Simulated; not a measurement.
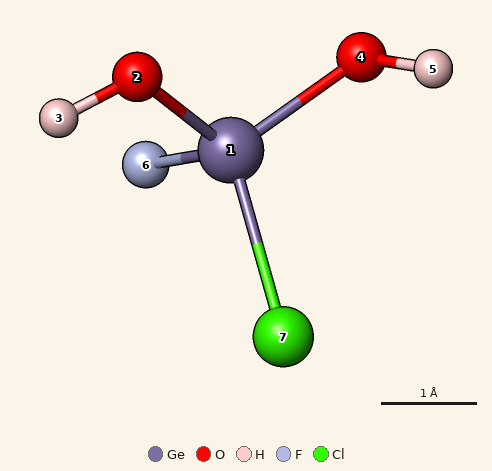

Figure 1. The starting structure (ball-and-stick view, seen at a tilt; atoms are numbered from 1 in the order of the input). Sticks mark near contacts. Bond lengths as drawn: Cl–Ge 2.13 Å, F–Ge 1.71 Å, Ge–O 1.73 Å and H–O 0.96 Å.

GeH$_{2}$ClO$_{2}$F: molecular dynamics (part 1 of 4)

GeH$_{2}$ClO$_{2}$F, computed with RKS BHLYP-D4/def2-SVP.

It belongs to a series of runs on one base structure; here: dynamics from the start. Figures and captions count atoms from 1; the log counts them from 0 in places.

Input file
```yaml
crystal:
  periodic: [false, false, false]
  atoms:
    - { symbol: Ge, position_ang: [-0.006871, -0.103133, 0.003042] }
    - { symbol: O, position_ang: [-0.013507, -0.132895, 1.733807] }
    - { symbol: H, position_ang: [-0.873821, -0.093697, 2.148246] }
    - { symbol: O, position_ang: [1.613335, -0.026053, -0.584729] }
    - { symbol: H, position_ang: [2.058974, -0.864811, -0.687224] }
    - { symbol: F, position_ang: [-0.799546, 1.309773, -0.532036] }
    - { symbol: Cl, position_ang: [-1.070364, -1.763284, -0.798207] }
basis:
  gaussian: { orbitals: def2-SVP }
hamiltonian:
  xc: { name: BHLYP }
  dispersion: d4
md:
  timestep: 0.5
  n_steps: 500
  ensemble: nve
  temperature: 300.0
  initial_velocities: maxwell_boltzmann
  seed: 322895
```

Machine: 4 threads of Arm Neoverse V1, 24 GiB of memory available, shared host.

Command:
```bash
dft run input.yaml --threads 4 --pin off --max-ram 5120MiB --backend cpu --events-out ev --progress --plain --runs-dir out
```

The program's output
```
Engine: dft, aarch64-unknown-linux-gnu
Functional definition: BHLYP
  parameter a = 0.5
  exchange = (1 - a)*b88_x + a*exact_x
  correlation = lyp_c
1031 factors; integrals over basis functions are off by at most 2.0e-4 eV
mean field evaluation 1: about -75861.0249 eV, gradient 6.4e1 eV
mean field evaluation 2: about -75858.0329 eV, gradient 7.7e1 eV
mean field evaluation 4: about -75867.8368 eV, gradient 1.6e0 eV
mean field evaluation 8: about -75867.8769 eV, gradient 1.1e-1 eV
mean field evaluation 16: about -75867.8769 eV, gradient 2.8e-5 eV
mean field -75867.87688000 eV, -2788.0930502462 hartree, gradient 2.8e-5 eV, S^2 0.000000; 0 other end points of the search recorded, 0 dependent functions left out
the calculation of the forces begins
reference -75867.87701800 eV, -2788.0930553174 hartree; 38, 38 occupied and 64, 64 virtual orbitals, 1031 factors
md step     0: t =     0.00 fs  T =   300.0 K  F+E_penalty+E_count = -75868.09687976 eV  E_kin = 0.193890 eV  conserved = -75867.90298976 eV  (28 SCF iters)
these checks for a lower state are left out or cut short: starts, cluster_reference, orbital_swaps, neighbouring_geometries, increment
1031 factors; integrals over basis functions are off by at most 2.0e-4 eV
mean field -75867.87509919 eV, -2788.0929848023 hartree, gradient 1.3e-5 eV, S^2 0.000000; 0 other end points of the search recorded, 0 dependent functions left out
the calculation of the forces begins
reference -75867.87523720 eV, -2788.0929898744 hartree; 38, 38 occupied and 64, 64 virtual orbitals, 1031 factors
md step     1: t =     0.50 fs  T =   297.1 K  F+E_penalty+E_count = -75868.09498634 eV  E_kin = 0.192030 eV  conserved = -75867.90295592 eV  (32 SCF iters)
[... from here on the SCF iterations and repeated set-up lines of each step are left out, up to the last step ...]
md step     2: t =     1.00 fs  T =   289.6 K  F+E_penalty+E_count = -75868.09003929 eV  E_kin = 0.187177 eV  conserved = -75867.90286260 eV  (32 SCF iters)
md step     3: t =     1.50 fs  T =   279.7 K  F+E_penalty+E_count = -75868.08350790 eV  E_kin = 0.180750 eV  conserved = -75867.90275783 eV  (32 SCF iters)
md step     4: t =     2.00 fs  T =   269.8 K  F+E_penalty+E_count = -75868.07704233 eV  E_kin = 0.174354 eV  conserved = -75867.90268877 eV  (32 SCF iters)
md step     5: t =     2.50 fs  T =   261.6 K  F+E_penalty+E_count = -75868.07173105 eV  E_kin = 0.169048 eV  conserved = -75867.90268300 eV  (25 SCF iters)
md step     6: t =     3.00 fs  T =   255.2 K  F+E_penalty+E_count = -75868.06765971 eV  E_kin = 0.164919 eV  conserved = -75867.90274062 eV  (25 SCF iters)
md step     7: t =     3.50 fs  T =   249.2 K  F+E_penalty+E_count = -75868.06391340 eV  E_kin = 0.161080 eV  conserved = -75867.90283359 eV  (32 SCF iters)
md step     8: t =     4.00 fs  T =   241.6 K  F+E_penalty+E_count = -75868.05902930 eV  E_kin = 0.156116 eV  conserved = -75867.90291367 eV  (33 SCF iters)
md step     9: t =     4.50 fs  T =   230.3 K  F+E_penalty+E_count = -75868.05176125 eV  E_kin = 0.148830 eV  conserved = -75867.90293107 eV  (33 SCF iters)
md step    10: t =     5.00 fs  T =   215.0 K  F+E_penalty+E_count = -75868.04184875 eV  E_kin = 0.138986 eV  conserved = -75867.90286230 eV  (33 SCF iters)
md step    11: t =     5.50 fs  T =   197.5 K  F+E_penalty+E_count = -75868.03035877 eV  E_kin = 0.127625 eV  conserved = -75867.90273352 eV  (25 SCF iters)
md step    12: t =     6.00 fs  T =   180.5 K  F+E_penalty+E_count = -75868.01926736 eV  E_kin = 0.116653 eV  conserved = -75867.90261451 eV  (24 SCF iters)
md step    13: t =     6.50 fs  T =   166.8 K  F+E_penalty+E_count = -75868.01039110 eV  E_kin = 0.107815 eV  conserved = -75867.90257596 eV  (25 SCF iters)
md step    14: t =     7.00 fs  T =   157.3 K  F+E_penalty+E_count = -75868.00432321 eV  E_kin = 0.101687 eV  conserved = -75867.90263642 eV  (24 SCF iters)
md step    15: t =     7.50 fs  T =   150.7 K  F+E_penalty+E_count = -75868.00015271 eV  E_kin = 0.097405 eV  conserved = -75867.90274777 eV  (26 SCF iters)
md step    16: t =     8.00 fs  T =   144.4 K  F+E_penalty+E_count = -75867.99617953 eV  E_kin = 0.093346 eV  conserved = -75867.90283341 eV  (26 SCF iters)
md step    17: t =     8.50 fs  T =   136.5 K  F+E_penalty+E_count = -75867.99107097 eV  E_kin = 0.088229 eV  conserved = -75867.90284231 eV  (25 SCF iters)
md step    18: t =     9.00 fs  T =   126.7 K  F+E_penalty+E_count = -75867.98465546 eV  E_kin = 0.081881 eV  conserved = -75867.90277483 eV  (26 SCF iters)
md step    19: t =     9.50 fs  T =   116.5 K  F+E_penalty+E_count = -75867.97794424 eV  E_kin = 0.075273 eV  conserved = -75867.90267142 eV  (28 SCF iters)
md step    20: t =    10.00 fs  T =   108.2 K  F+E_penalty+E_count = -75867.97252423 eV  E_kin = 0.069940 eV  conserved = -75867.90258435 eV  (26 SCF iters)
md step    21: t =    10.50 fs  T =   104.0 K  F+E_penalty+E_count = -75867.96974538 eV  E_kin = 0.067192 eV  conserved = -75867.90255315 eV  (24 SCF iters)
md step    22: t =    11.00 fs  T =   104.4 K  F+E_penalty+E_count = -75867.97009374 eV  E_kin = 0.067503 eV  conserved = -75867.90259114 eV  (25 SCF iters)
md step    23: t =    11.50 fs  T =   108.8 K  F+E_penalty+E_count = -75867.97297802 eV  E_kin = 0.070296 eV  conserved = -75867.90268177 eV  (26 SCF iters)
md step    24: t =    12.00 fs  T =   114.8 K  F+E_penalty+E_count = -75867.97699355 eV  E_kin = 0.074210 eV  conserved = -75867.90278346 eV  (25 SCF iters)
md step    25: t =    12.50 fs  T =   120.3 K  F+E_penalty+E_count = -75867.98058009 eV  E_kin = 0.077736 eV  conserved = -75867.90284423 eV  (25 SCF iters)
md step    26: t =    13.00 fs  T =   123.8 K  F+E_penalty+E_count = -75867.98282730 eV  E_kin = 0.080000 eV  conserved = -75867.90282709 eV  (26 SCF iters)
md step    27: t =    13.50 fs  T =   125.8 K  F+E_penalty+E_count = -75867.98402720 eV  E_kin = 0.081290 eV  conserved = -75867.90273716 eV  (26 SCF iters)
md step    28: t =    14.00 fs  T =   128.3 K  F+E_penalty+E_count = -75867.98557029 eV  E_kin = 0.082941 eV  conserved = -75867.90262943 eV  (26 SCF iters)
md step    29: t =    14.50 fs  T =   133.9 K  F+E_penalty+E_count = -75867.98909600 eV  E_kin = 0.086517 eV  conserved = -75867.90257903 eV  (24 SCF iters)
md step    30: t =    15.00 fs  T =   143.5 K  F+E_penalty+E_count = -75867.99536135 eV  E_kin = 0.092734 eV  conserved = -75867.90262746 eV  (24 SCF iters)
md step    31: t =    15.50 fs  T =   156.1 K  F+E_penalty+E_count = -75868.00362600 eV  E_kin = 0.100877 eV  conserved = -75867.90274926 eV  (25 SCF iters)
md step    32: t =    16.00 fs  T =   168.9 K  F+E_penalty+E_count = -75868.01203437 eV  E_kin = 0.109162 eV  conserved = -75867.90287222 eV  (26 SCF iters)
md step    33: t =    16.50 fs  T =   179.1 K  F+E_penalty+E_count = -75868.01870246 eV  E_kin = 0.115772 eV  conserved = -75867.90293058 eV  (33 SCF iters)
md step    34: t =    17.00 fs  T =   185.4 K  F+E_penalty+E_count = -75868.02272530 eV  E_kin = 0.119821 eV  conserved = -75867.90290423 eV  (32 SCF iters)
md step    35: t =    17.50 fs  T =   188.3 K  F+E_penalty+E_count = -75868.02450492 eV  E_kin = 0.121685 eV  conserved = -75867.90282030 eV  (26 SCF iters)
md step    36: t =    18.00 fs  T =   189.7 K  F+E_penalty+E_count = -75868.02534977 eV  E_kin = 0.122621 eV  conserved = -75867.90272897 eV  (25 SCF iters)
md step    37: t =    18.50 fs  T =   191.9 K  F+E_penalty+E_count = -75868.02669707 eV  E_kin = 0.124020 eV  conserved = -75867.90267660 eV  (26 SCF iters)
md step    38: t =    19.00 fs  T =   196.0 K  F+E_penalty+E_count = -75868.02937809 eV  E_kin = 0.126690 eV  conserved = -75867.90268847 eV  (24 SCF iters)
md step    39: t =    19.50 fs  T =   201.8 K  F+E_penalty+E_count = -75868.03321213 eV  E_kin = 0.130450 eV  conserved = -75867.90276172 eV  (25 SCF iters)
md step    40: t =    20.00 fs  T =   207.6 K  F+E_penalty+E_count = -75868.03705022 eV  E_kin = 0.134184 eV  conserved = -75867.90286641 eV  (25 SCF iters)
md step    41: t =    20.50 fs  T =   210.9 K  F+E_penalty+E_count = -75868.03925119 eV  E_kin = 0.136296 eV  conserved = -75867.90295492 eV  (29 SCF iters)
md step    42: t =    21.00 fs  T =   209.6 K  F+E_penalty+E_count = -75868.03843517 eV  E_kin = 0.135455 eV  conserved = -75867.90298010 eV  (34 SCF iters)
md step    43: t =    21.50 fs  T =   203.1 K  F+E_penalty+E_count = -75868.03421118 eV  E_kin = 0.131289 eV  conserved = -75867.90292204 eV  (33 SCF iters)
md step    44: t =    22.00 fs  T =   192.9 K  F+E_penalty+E_count = -75868.02747315 eV  E_kin = 0.124666 eV  conserved = -75867.90280668 eV  (33 SCF iters)
md step    45: t =    22.50 fs  T =   181.5 K  F+E_penalty+E_count = -75868.01998435 eV  E_kin = 0.117285 eV  conserved = -75867.90269968 eV  (25 SCF iters)
md step    46: t =    23.00 fs  T =   171.3 K  F+E_penalty+E_count = -75868.01337737 eV  E_kin = 0.110712 eV  conserved = -75867.90266541 eV  (24 SCF iters)
md step    47: t =    23.50 fs  T =   163.2 K  F+E_penalty+E_count = -75868.00818629 eV  E_kin = 0.105467 eV  conserved = -75867.90271975 eV  (24 SCF iters)
md step    48: t =    24.00 fs  T =   155.9 K  F+E_penalty+E_count = -75868.00360364 eV  E_kin = 0.100785 eV  conserved = -75867.90281865 eV  (24 SCF iters)
md step    49: t =    24.50 fs  T =   147.4 K  F+E_penalty+E_count = -75867.99813306 eV  E_kin = 0.095240 eV  conserved = -75867.90289288 eV  (25 SCF iters)
md step    50: t =    25.00 fs  T =   135.8 K  F+E_penalty+E_count = -75867.99063268 eV  E_kin = 0.087737 eV  conserved = -75867.90289607 eV  (25 SCF iters)
md step    51: t =    25.50 fs  T =   121.0 K  F+E_penalty+E_count = -75867.98103514 eV  E_kin = 0.078207 eV  conserved = -75867.90282765 eV  (25 SCF iters)
md step    52: t =    26.00 fs  T =   104.7 K  F+E_penalty+E_count = -75867.97037973 eV  E_kin = 0.067656 eV  conserved = -75867.90272346 eV  (26 SCF iters)
md step    53: t =    26.50 fs  T =    89.2 K  F+E_penalty+E_count = -75867.96027631 eV  E_kin = 0.057645 eV  conserved = -75867.90263099 eV  (26 SCF iters)
md step    54: t =    27.00 fs  T =    76.7 K  F+E_penalty+E_count = -75867.95216962 eV  E_kin = 0.049583 eV  conserved = -75867.90258685 eV  (24 SCF iters)
md step    55: t =    27.50 fs  T =    68.3 K  F+E_penalty+E_count = -75867.94675273 eV  E_kin = 0.044147 eV  conserved = -75867.90260601 eV  (25 SCF iters)
md step    56: t =    28.00 fs  T =    63.5 K  F+E_penalty+E_count = -75867.94373165 eV  E_kin = 0.041055 eV  conserved = -75867.90267684 eV  (25 SCF iters)
md step    57: t =    28.50 fs  T =    60.7 K  F+E_penalty+E_count = -75867.94201151 eV  E_kin = 0.039247 eV  conserved = -75867.90276467 eV  (25 SCF iters)
md step    58: t =    29.00 fs  T =    57.9 K  F+E_penalty+E_count = -75867.94024758 eV  E_kin = 0.037425 eV  conserved = -75867.90282286 eV  (25 SCF iters)
md step    59: t =    29.50 fs  T =    53.8 K  F+E_penalty+E_count = -75867.93757138 eV  E_kin = 0.034758 eV  conserved = -75867.90281386 eV  (25 SCF iters)
md step    60: t =    30.00 fs  T =    48.6 K  F+E_penalty+E_count = -75867.93415789 eV  E_kin = 0.031424 eV  conserved = -75867.90273379 eV  (25 SCF iters)
md step    61: t =    30.50 fs  T =    44.3 K  F+E_penalty+E_count = -75867.93125902 eV  E_kin = 0.028634 eV  conserved = -75867.90262504 eV  (25 SCF iters)
md step    62: t =    31.00 fs  T =    43.3 K  F+E_penalty+E_count = -75867.93053900 eV  E_kin = 0.027982 eV  conserved = -75867.90255722 eV  (25 SCF iters)
md step    63: t =    31.50 fs  T =    47.1 K  F+E_penalty+E_count = -75867.93302120 eV  E_kin = 0.030441 eV  conserved = -75867.90258026 eV  (24 SCF iters)
md step    64: t =    32.00 fs  T =    55.2 K  F+E_penalty+E_count = -75867.93834704 eV  E_kin = 0.035662 eV  conserved = -75867.90268524 eV  (27 SCF iters)
md step    65: t =    32.50 fs  T =    65.1 K  F+E_penalty+E_count = -75867.94491496 eV  E_kin = 0.042105 eV  conserved = -75867.90281042 eV  (24 SCF iters)
md step    66: t =    33.00 fs  T =    74.2 K  F+E_penalty+E_count = -75867.95081172 eV  E_kin = 0.047925 eV  conserved = -75867.90288638 eV  (32 SCF iters)
md step    67: t =    33.50 fs  T =    80.4 K  F+E_penalty+E_count = -75867.95487007 eV  E_kin = 0.051990 eV  conserved = -75867.90288007 eV  (32 SCF iters)
md step    68: t =    34.00 fs  T =    84.1 K  F+E_penalty+E_count = -75867.95718865 eV  E_kin = 0.054382 eV  conserved = -75867.90280655 eV  (32 SCF iters)
md step    69: t =    34.50 fs  T =    87.0 K  F+E_penalty+E_count = -75867.95891539 eV  E_kin = 0.056204 eV  conserved = -75867.90271127 eV  (24 SCF iters)
md step    70: t =    35.00 fs  T =    91.1 K  F+E_penalty+E_count = -75867.96154585 eV  E_kin = 0.058902 eV  conserved = -75867.90264365 eV  (24 SCF iters)
md step    71: t =    35.50 fs  T =    98.3 K  F+E_penalty+E_count = -75867.96614412 eV  E_kin = 0.063508 eV  conserved = -75867.90263654 eV  (25 SCF iters)
md step    72: t =    36.00 fs  T =   108.5 K  F+E_penalty+E_count = -75867.97281635 eV  E_kin = 0.070120 eV  conserved = -75867.90269610 eV  (24 SCF iters)
md step    73: t =    36.50 fs  T =   120.4 K  F+E_penalty+E_count = -75867.98061168 eV  E_kin = 0.077812 eV  conserved = -75867.90279967 eV  (32 SCF iters)
md step    74: t =    37.00 fs  T =   131.5 K  F+E_penalty+E_count = -75867.98788607 eV  E_kin = 0.084984 eV  conserved = -75867.90290179 eV  (32 SCF iters)
md step    75: t =    37.50 fs  T =   139.4 K  F+E_penalty+E_count = -75867.99302432 eV  E_kin = 0.090074 eV  conserved = -75867.90295047 eV  (32 SCF iters)
md step    76: t =    38.00 fs  T =   142.9 K  F+E_penalty+E_count = -75867.99524845 eV  E_kin = 0.092335 eV  conserved = -75867.90291392 eV  (32 SCF iters)
md step    77: t =    38.50 fs  T =   142.8 K  F+E_penalty+E_count = -75867.99509266 eV  E_kin = 0.092286 eV  conserved = -75867.90280658 eV  (32 SCF iters)
md step    78: t =    39.00 fs  T =   141.5 K  F+E_penalty+E_count = -75867.99416361 eV  E_kin = 0.091472 eV  conserved = -75867.90269194 eV  (32 SCF iters)
md step    79: t =    39.50 fs  T =   141.6 K  F+E_penalty+E_count = -75867.99417798 eV  E_kin = 0.091534 eV  conserved = -75867.90264430 eV  (26 SCF iters)
md step    80: t =    40.00 fs  T =   144.1 K  F+E_penalty+E_count = -75867.99584552 eV  E_kin = 0.093151 eV  conserved = -75867.90269489 eV  (25 SCF iters)
md step    81: t =    40.50 fs  T =   147.9 K  F+E_penalty+E_count = -75867.99840388 eV  E_kin = 0.095597 eV  conserved = -75867.90280646 eV  (32 SCF iters)
md step    82: t =    41.00 fs  T =   150.5 K  F+E_penalty+E_count = -75868.00016965 eV  E_kin = 0.097266 eV  conserved = -75867.90290326 eV  (33 SCF iters)
md step    83: t =    41.50 fs  T =   149.7 K  F+E_penalty+E_count = -75867.99967184 eV  E_kin = 0.096745 eV  conserved = -75867.90292641 eV  (27 SCF iters)
md step    84: t =    42.00 fs  T =   145.0 K  F+E_penalty+E_count = -75867.99655017 eV  E_kin = 0.093682 eV  conserved = -75867.90286773 eV  (33 SCF iters)
md step    85: t =    42.50 fs  T =   137.6 K  F+E_penalty+E_count = -75867.99170249 eV  E_kin = 0.088939 eV  conserved = -75867.90276351 eV  (25 SCF iters)
md step    86: t =    43.00 fs  T =   130.1 K  F+E_penalty+E_count = -75867.98674178 eV  E_kin = 0.084075 eV  conserved = -75867.90266712 eV  (25 SCF iters)
md step    87: t =    43.50 fs  T =   124.6 K  F+E_penalty+E_count = -75867.98316921 eV  E_kin = 0.080547 eV  conserved = -75867.90262212 eV  (24 SCF iters)
md step    88: t =    44.00 fs  T =   122.3 K  F+E_penalty+E_count = -75867.98168527 eV  E_kin = 0.079038 eV  conserved = -75867.90264682 eV  (24 SCF iters)
md step    89: t =    44.50 fs  T =   122.5 K  F+E_penalty+E_count = -75867.98190181 eV  E_kin = 0.079173 eV  conserved = -75867.90272836 eV  (25 SCF iters)
md step    90: t =    45.00 fs  T =   123.4 K  F+E_penalty+E_count = -75867.98254917 eV  E_kin = 0.079723 eV  conserved = -75867.90282653 eV  (26 SCF iters)
md step    91: t =    45.50 fs  T =   122.6 K  F+E_penalty+E_count = -75867.98211470 eV  E_kin = 0.079227 eV  conserved = -75867.90288758 eV  (25 SCF iters)
md step    92: t =    46.00 fs  T =   118.8 K  F+E_penalty+E_count = -75867.97968099 eV  E_kin = 0.076812 eV  conserved = -75867.90286939 eV  (26 SCF iters)
md step    93: t =    46.50 fs  T =   112.6 K  F+E_penalty+E_count = -75867.97556137 eV  E_kin = 0.072791 eV  conserved = -75867.90277063 eV  (25 SCF iters)
md step    94: t =    47.00 fs  T =   106.2 K  F+E_penalty+E_count = -75867.97129225 eV  E_kin = 0.068649 eV  conserved = -75867.90264332 eV  (25 SCF iters)
```

Cost: the BHLYP-D4/def2-SVP dynamics run behind this (7 atoms in its input) took 12 min on 4 threads of Arm Neoverse V1. The machine was shared with other jobs. The program was a development build.
